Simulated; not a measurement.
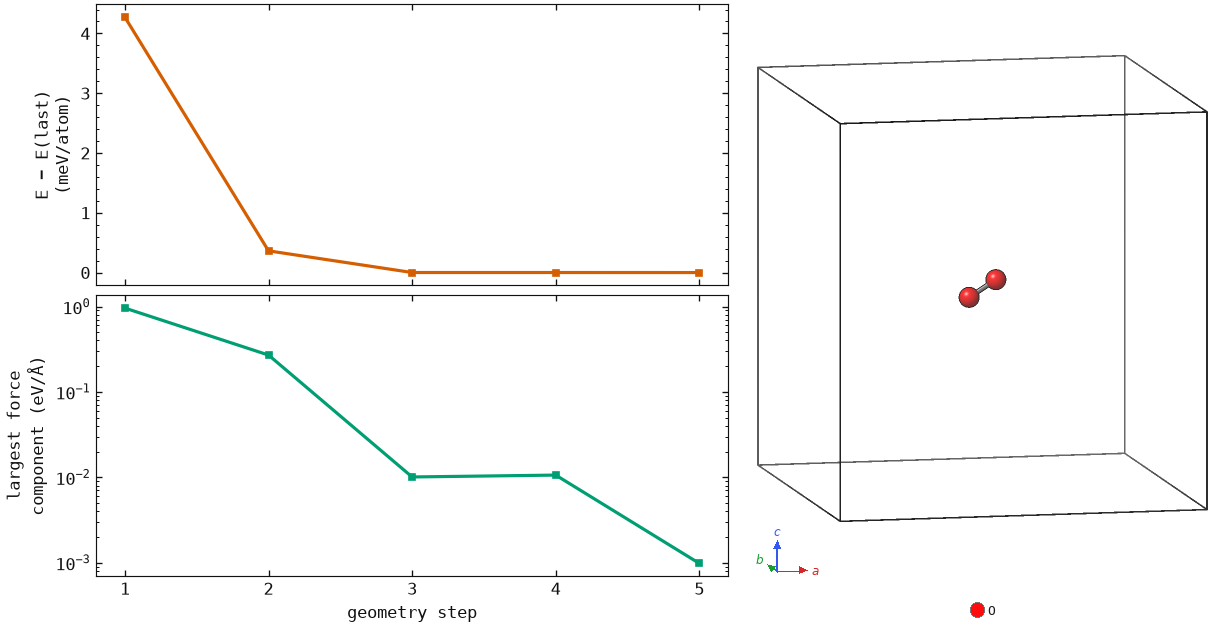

Beside the plot: the structure at the start.

History of a geometry optimisation. The run: O (2 atoms in the cell), by DFT PBE+D3(BJ), scalar-relativistic, plane waves, PAW; cutoff 420 eV, 1×1×1 k-mesh, Gaussian smearing of 0.005 eV, collinear spins. Only the atoms move.

The optimisation met its thresholds at geometry 5, counting the start as the first. The energy fell by about 4.3 meV/atom from the first step to the last. The largest force component goes from about 0.96 eV/Å at the start to 10⁻³ eV/Å at the end.

The PBE+D3(BJ) relaxation behind this (2 atoms in its input) took 32 s of wall time on 4 threads of Arm Neoverse V1. The host was shared, and the program was a development build.
